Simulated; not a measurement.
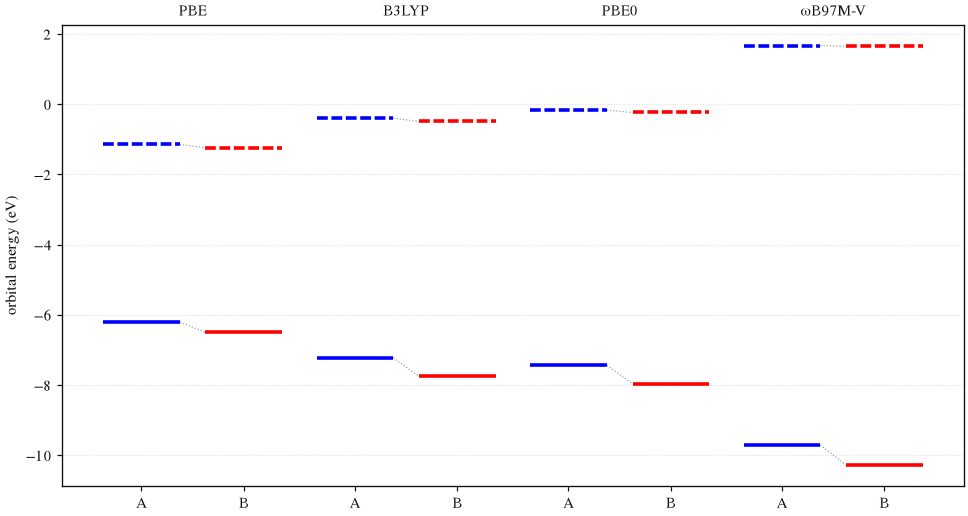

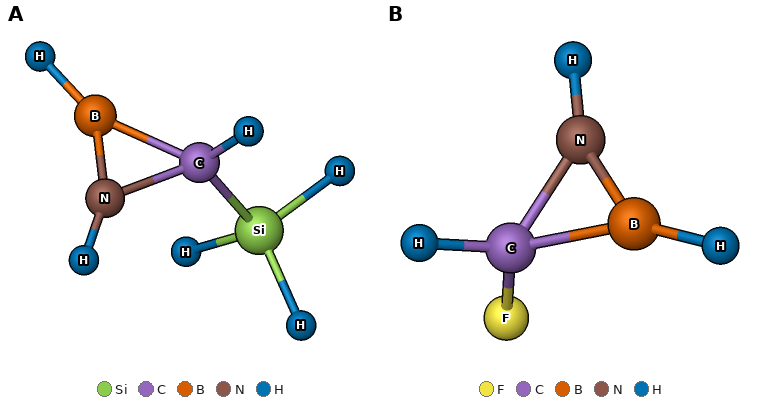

One change: A, CH₆BNSi (SMILES [SiH3][C@H]1BN1), becomes B, CH₃BFN (SMILES F[C@H]1BN1). SiH₃ on C is replaced by F. HOMO (solid) and LUMO (dashed) computed in def2-TZVPP at PBE0-D4/def2-TZVP geometries, both minima by their frequencies, gas phase. Empty levels above zero depend strongly on the basis.

Question: What does the change do to HOMO and LUMO?

Answer: PBE: the HOMO falls by 0.29 eV, the LUMO falls by 0.09 eV, and the separation goes from 5.06 to 5.26 eV. B3LYP: the HOMO falls by 0.53 eV, the LUMO falls by 0.09 eV, and the separation goes from 6.83 to 7.26 eV. PBE0: the HOMO falls by 0.52 eV, the LUMO falls by 0.07 eV, and the separation goes from 7.27 to 7.73 eV. ωB97M-V: the HOMO falls by 0.57 eV, the LUMO falls by 0.02 eV, and the separation goes from 11.38 to 11.93 eV.

Question: Do the functionals agree on the effect?

Answer: They agree on the direction for both levels; the HOMO shift lies between −0.57 and −0.29 eV and the LUMO shift between −0.09 and −0.02 eV, while the separations themselves differ by up to 6.7 eV between functionals.
